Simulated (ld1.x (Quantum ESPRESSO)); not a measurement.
Os: pseudopotential generation

Osmium (Os, Z = 76), core [Kr] 4d10 4f14, reference valence 5s2 5p6 5d6 6s1.75 6p0.25, valence charge 16. Computed at this level: ultrasoft potential, PBEsol, scalar-relativistic, made with ld1.x (Quantum ESPRESSO) 7.5.

## Input
```
 &input
   title='Os', zed=76., rel=1, dft='PBESOL', iswitch=3,
   config='[Xe] 4f14 5d6 6s1.75 6p0.25',
   nld=3, rlderiv=2.40, eminld=-9.0, emaxld=5.0, deld=0.04
 /
 &inputp
   pseudotype=3, tm=.true., lloc=-1, rcloc=2.05,
   nlcc=.true., new_core_ps=.true., rcore=1.00,
   which_augfun='PSQ', rmatch_augfun_nc=.true.,
   file_pseudopw='Os.UPF', file_wfcaegen='ae.wfc', file_wfcncgen='nc.wfc', file_beta='beta', file_chi='chi', file_wfcusgen='us.wfc'
 /
6
5S  1  0   2.00   0.00  1.55  1.65  0.0
6S  2  0   1.75   0.00  1.55  1.65  0.0
5P  2  1   6.00   0.00  2.10  2.20  0.0
6P  3  1   0.25   0.00  2.10  2.20  0.0
5D  3  2   6.00   0.00  1.60  2.20  0.0
5D  3  2   0.00   0.35  1.60  2.20  0.0
 &test
   configts(1)='5s2 5p6 5d6 6s1.75 6p0.25'
 /
```

## Input of the test run
```
 &input
   title='Os', zed=76., rel=1, dft='PBESOL', iswitch=2,
   config='[Xe] 4f14 5d6 6s1.75 6p0.25'
 /
 &test
   file_pseudo='Os.UPF', nconf=8,
   configts(1)='5s2 5p6 5d6 6s1.75 6p0.25',
   configts(2)='5s2 5p6 5d6 6s2 6p0',
   configts(3)='5s2 5p6 5d6 6s1 6p0',
   configts(4)='5s2 5p6 5d6 6s0 6p0',
   configts(5)='5s2 5p6 5d5 6s0 6p0',
   configts(6)='5s2 5p6 5d4 6s0 6p0',
   configts(7)='5s2 5p6 5d6 6s1.5 6p0',
   configts(8)='5s2 5p6 5d6 6s1 6p1'
 /
```

Run as:
```bash
ld1.x < Os.in > Os.out
```

## Output
```
     Program LD1 v.7.5
     --------------------------- All-electron run ----------------------------

     Os
     scalar relativistic calculation

     atomic number is 76.00
     dft =PBESOL   lsd =0 sic =0 latt =0  beta=0.20 tr2=1.0E-14
     Exchange-correlation= PBESOL
                           (   1   4  10   8   0   0   0)
     mesh =1275 r(mesh) =  98.91557 a.u. xmin = -7.00 dx = 0.01250
     1 Ry =  13.60569312 eV, c = 137.03599908

     n l     nl                  e(Ry)          e(Ha)          e(eV)
     1 0     1S 1( 2.00)     -5428.2111     -2714.1055    -73854.5740
     2 0     2S 1( 2.00)      -945.4203      -472.7102    -12863.0991
     2 1     2P 1( 6.00)      -823.2446      -411.6223    -11200.8138
     3 0     3S 1( 2.00)      -220.0244      -110.0122     -2993.5851
     3 1     3P 1( 6.00)      -184.1591       -92.0795     -2505.6118
     4 0     4S 1( 2.00)       -46.4358       -23.2179      -631.7919
     4 1     4P 1( 6.00)       -34.6730       -17.3365      -471.7503
     3 2     3D 1(10.00)      -144.1002       -72.0501     -1960.5833
     5 0     5S 1( 2.00)        -6.7675        -3.3838       -92.0766
     5 1     5P 1( 6.00)        -3.7736        -1.8868       -51.3422
     4 2     4D 1(10.00)       -20.0780       -10.0390      -273.1746
     4 3     4F 1(14.00)        -3.8585        -1.9292       -52.4973
     5 2     5D 1( 6.00)        -0.4947        -0.2473        -6.7303
     6 0     6S 1( 1.75)        -0.4793        -0.2396        -6.5212
     6 1     6P 1( 0.25)        -0.1091        -0.0546        -1.4848

     final scf error:  3.4E-15 reached in  35 iterations

     Etot =  -34497.729659 Ry,  -17248.864830 Ha, -469365.523186 eV

     Ekin =   38242.568676 Ry,   19121.284338 Ha,  520316.653643 eV
     Encl =  -85514.543913 Ry,  -42757.271956 Ha,-1163484.642029 eV
     Eh   =   13440.635810 Ry,    6720.317905 Ha,  182869.166213 eV
     Exc  =    -666.390233 Ry,    -333.195117 Ha,   -9066.701014 eV

     normalization and overlap integrals

     s(1S/1S) =  1.000000  <r> =   0.0177  <r2> =    0.0004  r(max) =   0.0110
     s(2S/2S) =  1.000000  <r> =   0.0749  <r2> =    0.0066  r(max) =   0.0636
     s(2P/2P) =  1.000000  <r> =   0.0673  <r2> =    0.0055  r(max) =   0.0520
     s(3S/3S) =  1.000000  <r> =   0.1939  <r2> =    0.0430  r(max) =   0.1794
     s(3P/3P) =  1.000000  <r> =   0.1946  <r2> =    0.0439  r(max) =   0.1772
     s(4S/4S) =  1.000000  <r> =   0.4319  <r2> =    0.2106  r(max) =   0.4042
     s(4P/4P) =  1.000000  <r> =   0.4596  <r2> =    0.2402  r(max) =   0.4250
     s(3D/3D) =  1.000000  <r> =   0.1762  <r2> =    0.0364  r(max) =   0.1450
     s(5S/5S) =  1.000000  <r> =   1.0056  <r2> =    1.1356  r(max) =   0.9110
     s(5P/5P) =  1.000000  <r> =   1.1693  <r2> =    1.5494  r(max) =   1.0323
     s(4D/4D) =  1.000000  <r> =   0.4891  <r2> =    0.2769  r(max) =   0.4357
     s(4F/4F) =  1.000000  <r> =   0.5566  <r2> =    0.3823  r(max) =   0.4042
     s(5D/5D) =  1.000000  <r> =   1.8078  <r2> =    3.9479  r(max) =   1.3590
     s(6S/6S) =  1.000000  <r> =   2.9478  <r2> =    9.9393  r(max) =   2.4763
     s(6P/6P) =  1.000000  <r> =   4.6010  <r2> =   25.2320  r(max) =   3.4704

     ------------------------ End of All-electron run ------------------------

     --------------------- Generating US pseudopotential ---------------------

      Generating local potential from pseudized AE potential:
      Matching radius rcloc =   2.0500

      Local pseudo, rcloc= 2.053 Estimated cut-off energy=     5.96 Ry

      Computing core charge for nlcc:

       r > 1.01 : true rho core
      Core charge pseudized with two Bessel functions
      Integrated core pseudo-charge :  15.46
      Wfc-us  5S rcutus= 1.639  Estimated cut-off energy=    20.75 Ry
      Wfc-us  6S rcutus= 1.639  Estimated cut-off energy=    41.77 Ry
      Wfc-us  5P rcutus= 2.213  Estimated cut-off energy=    18.09 Ry
      Wfc-us  6P rcutus= 2.213  Estimated cut-off energy=    33.83 Ry
      Wfc-us  5D rcutus= 2.213  Estimated cut-off energy=    23.81 Ry
      Wfc-us  5D rcutus= 2.213  Estimated cut-off energy=    31.27 Ry

     Q pseudized with Bessel functions
     Expected ecutrho=     155.0817 due to l1=  2   l2=  2

     ------------------- End of pseudopotential generation -------------------

     --------------------------- All-electron run ----------------------------

     Os
     scalar relativistic calculation

     atomic number is 76.00
     dft =PBESOL   lsd =0 sic =0 latt =0  beta=0.20 tr2=1.0E-14
     Exchange-correlation= PBESOL
                           (   1   4  10   8   0   0   0)
     mesh =1275 r(mesh) =  98.91557 a.u. xmin = -7.00 dx = 0.01250
     1 Ry =  13.60569312 eV, c = 137.03599908

     n l     nl                  e(Ry)          e(Ha)          e(eV)
     1 0     1S 1( 2.00)     -5428.2111     -2714.1055    -73854.5740
     2 0     2S 1( 2.00)      -945.4203      -472.7102    -12863.0991
     2 1     2P 1( 6.00)      -823.2446      -411.6223    -11200.8138
     3 0     3S 1( 2.00)      -220.0244      -110.0122     -2993.5851
     3 1     3P 1( 6.00)      -184.1591       -92.0795     -2505.6118
     4 0     4S 1( 2.00)       -46.4358       -23.2179      -631.7919
     4 1     4P 1( 6.00)       -34.6730       -17.3365      -471.7503
     3 2     3D 1(10.00)      -144.1002       -72.0501     -1960.5833
     5 0     5S 1( 2.00)        -6.7675        -3.3838       -92.0766
     5 1     5P 1( 6.00)        -3.7736        -1.8868       -51.3422
     4 2     4D 1(10.00)       -20.0780       -10.0390      -273.1746
     4 3     4F 1(14.00)        -3.8585        -1.9292       -52.4973
     5 2     5D 1( 6.00)        -0.4947        -0.2473        -6.7303
     6 0     6S 1( 1.75)        -0.4793        -0.2396        -6.5212
     6 1     6P 1( 0.25)        -0.1091        -0.0546        -1.4848

     final scf error:  3.4E-15 reached in  35 iterations

     Etot =  -34497.729659 Ry,  -17248.864830 Ha, -469365.523186 eV

     Ekin =   38242.568676 Ry,   19121.284338 Ha,  520316.653643 eV
     Encl =  -85514.543913 Ry,  -42757.271956 Ha,-1163484.642029 eV
     Eh   =   13440.635810 Ry,    6720.317905 Ha,  182869.166213 eV
     Exc  =    -666.390233 Ry,    -333.195117 Ha,   -9066.701014 eV

     normalization and overlap integrals

     s(1S/1S) =  1.000000  <r> =   0.0177  <r2> =    0.0004  r(max) =   0.0110
     s(2S/2S) =  1.000000  <r> =   0.0749  <r2> =    0.0066  r(max) =   0.0636
     s(2P/2P) =  1.000000  <r> =   0.0673  <r2> =    0.0055  r(max) =   0.0520
     s(3S/3S) =  1.000000  <r> =   0.1939  <r2> =    0.0430  r(max) =   0.1794
     s(3P/3P) =  1.000000  <r> =   0.1946  <r2> =    0.0439  r(max) =   0.1772
     s(4S/4S) =  1.000000  <r> =   0.4319  <r2> =    0.2106  r(max) =   0.4042
     s(4P/4P) =  1.000000  <r> =   0.4596  <r2> =    0.2402  r(max) =   0.4250
     s(3D/3D) =  1.000000  <r> =   0.1762  <r2> =    0.0364  r(max) =   0.1450
     s(5S/5S) =  1.000000  <r> =   1.0056  <r2> =    1.1356  r(max) =   0.9110
     s(5P/5P) =  1.000000  <r> =   1.1693  <r2> =    1.5494  r(max) =   1.0323
     s(4D/4D) =  1.000000  <r> =   0.4891  <r2> =    0.2769  r(max) =   0.4357
     s(4F/4F) =  1.000000  <r> =   0.5566  <r2> =    0.3823  r(max) =   0.4042
     s(5D/5D) =  1.000000  <r> =   1.8078  <r2> =    3.9479  r(max) =   1.3590
     s(6S/6S) =  1.000000  <r> =   2.9478  <r2> =    9.9393  r(max) =   2.4763
     s(6P/6P) =  1.000000  <r> =   4.6010  <r2> =   25.2320  r(max) =   3.4704

     ------------------------ End of All-electron run ------------------------

     Computing logarithmic derivative in   2.40016
     Computing logarithmic derivative in   2.40016
     Computing the partial wave expansion
     R is outside the sphere for l=    0 j= 0.00
     R is outside the sphere for l=    0 j= 0.00
     R is outside the sphere for l=    1 j= 0.00
     R is outside the sphere for l=    1 j= 0.00
     R is outside the sphere for l=    2 j= 0.00
     R is outside the sphere for l=    2 j= 0.00

     ---------------------- Testing the pseudopotential ----------------------

     Os
     scalar relativistic calculation

     atomic number is 76.00   valence charge is 16.00
     dft =PBESOL   lsd =0 sic =0 latt =0  beta=0.20 tr2=1.0E-14
     mesh =1275 r(mesh) =  98.91557 xmin = -7.00 dx = 0.01250

     n l     nl             e AE (Ry)        e PS (Ry)    De AE-PS (Ry)
     1 0     5S   1( 2.00)       -6.76750       -6.76831        0.00081
     2 1     5P   1( 6.00)       -3.77358       -3.77427        0.00069
     3 2     5D   1( 6.00)       -0.49467       -0.49516        0.00049
     2 0     6S   1( 1.75)       -0.47930       -0.47909       -0.00020
     3 1     6P   1( 0.25)       -0.10913       -0.10930        0.00017

     eps = 1.3E-15  iter = 19

     Etot =  -34497.729659 Ry,  -17248.864830 Ha, -469365.523186 eV
     Etotps =  -229.463784 Ry,    -114.731892 Ha,   -3122.013823 eV

     Ekin =      41.385888 Ry,      20.692944 Ha,     563.083688 eV
     Encl =    -352.039529 Ry,    -176.019765 Ha,   -4789.741800 eV
     Ehrt =     150.502846 Ry,      75.251423 Ha,    2047.695531 eV
     Ecxc =     -67.954467 Ry,     -33.977233 Ha,    -924.567622 eV
     (Ecc =     -42.796943 Ry,     -21.398471 Ha,    -582.282073 eV)
     Epseu=      -1.358521 Ry,      -0.679261 Ha,     -18.483620 eV

     ---------------------- End of pseudopotential test ----------------------
```

## Output of the test run (extracts)
```
     ---------------------- Testing the pseudopotential ----------------------

     Os
     scalar relativistic calculation

     atomic number is 76.00   valence charge is 16.00
     dft =PBESOL   lsd =0 sic =0 latt =0  beta=0.20 tr2=1.0E-14
     mesh =1275 r(mesh) =  98.91557 xmin = -7.00 dx = 0.01250

     n l     nl             e AE (Ry)        e PS (Ry)    De AE-PS (Ry)
     1 0     5S   1( 2.00)       -6.76750       -6.76831        0.00081
     2 1     5P   1( 6.00)       -3.77358       -3.77427        0.00069
     3 2     5D   1( 6.00)       -0.49467       -0.49516        0.00049
     2 0     6S   1( 1.75)       -0.47930       -0.47909       -0.00020
     3 1     6P   1( 0.25)       -0.10913       -0.10930        0.00017

     eps = 3.8E-15  iter = 21

     Etot =  -34497.729659 Ry,  -17248.864830 Ha, -469365.523186 eV
     Etotps =  -229.463783 Ry,    -114.731891 Ha,   -3122.013810 eV

     Ekin =      41.385888 Ry,      20.692944 Ha,     563.083698 eV
     Encl =    -352.039529 Ry,    -176.019764 Ha,   -4789.741798 eV
     Ehrt =     150.502845 Ry,      75.251423 Ha,    2047.695530 eV
     Ecxc =     -67.954467 Ry,     -33.977233 Ha,    -924.567622 eV
     (Ecc =     -42.796943 Ry,     -21.398471 Ha,    -582.282073 eV)
     Epseu=      -1.358521 Ry,      -0.679260 Ha,     -18.483618 eV

     ---------------------- End of pseudopotential test ----------------------
```

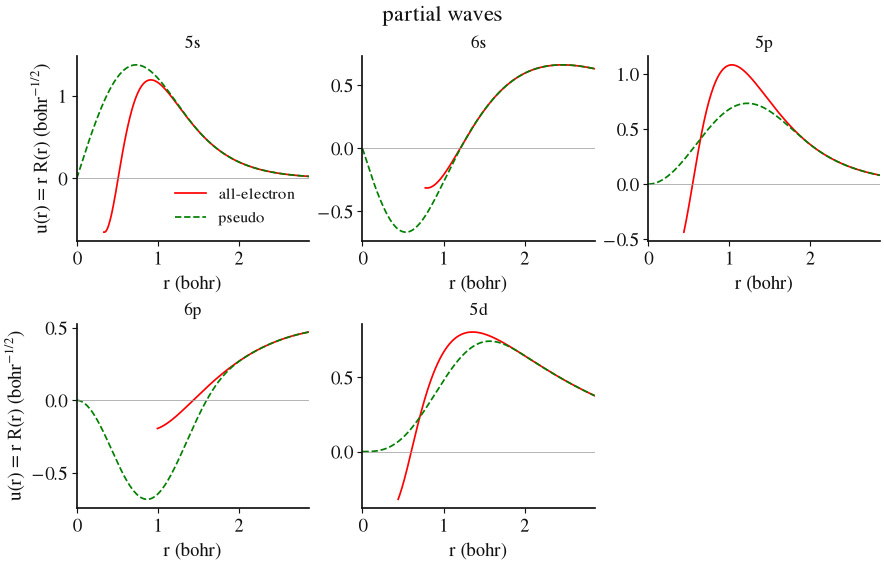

*Partial waves u(r) = r R(r), all-electron (solid) and pseudo (dashed). The innermost oscillations of some all-electron curves aren't drawn. Reference configuration 5s2 5p6 5d6 6s1.75 6p0.25.*

- Matching radii: 5s at 1.65 bohr; 6s at 1.65 bohr; 5p at 2.20 bohr; 6p at 2.20 bohr; 5d at 2.20 bohr. The curves merge smoothly, so the plot gives these only roughly.
- Nodes of the pseudo-waves: 5s has no node; 6s has a node at about 1.2 bohr; 5p has no node; 6p has a node at about 1.6 bohr; 5d has no node. A node in 6s and 6p is allowed, since a lower shell of the same l is also in the valence. The potential isn't sound: its overlap operator has a negative eigenvalue, -0.46. The s and p channels couldn't be tested for ghost states or cutoffs, since the overlap operator isn't positive definite there.

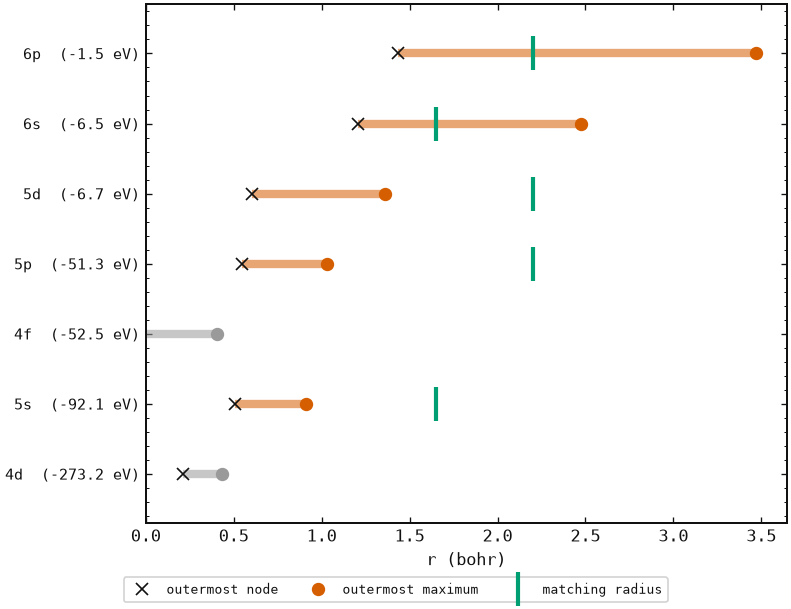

*Outer shells of the all-electron reference atom: each bar runs from the outermost node (or the nucleus) to the outermost maximum of u(r); the tick is the radius chosen for the pseudo-wave. Shells without a tick have no pseudo-wave of their own. Levels, nodes and maxima are from ld1.x, scalar-relativistic.*

- Radii against the shells: 5s: 1.65 bohr, outside the maximum; 5p: 2.20 bohr, outside the maximum; 5d: 2.20 bohr, outside the maximum; 6s: 1.65 bohr, between node and maximum; 6p: 2.20 bohr, between node and maximum.

## Key numbers

- outcome: generated, but the overlap operator is not positive, so unusable
- configuration tests: test run stopped at test 1 of 7 (negative rho)
- lowest eigenvalue of the overlap operator S in a Bessel basis (separate test): -0.46 (s channel); it is negative, so in a basis up to 400 Ry S is not positive definite
- density cutoff estimated by the generator: 155 Ry
- range over which the phases arctan(r u′/u) at the test radius agree within 0.05 rad (a looser test near the poles than one of phase shifts): s: from about -6.8 Ry upwards; d: over the whole range computed; p: not judged
- hardware: 1 CPU thread, shared host
- wall time: 1.3 s

## Remarks

The s and p channels couldn't be tested for ghost states or cutoffs, since the overlap operator isn't positive definite there.
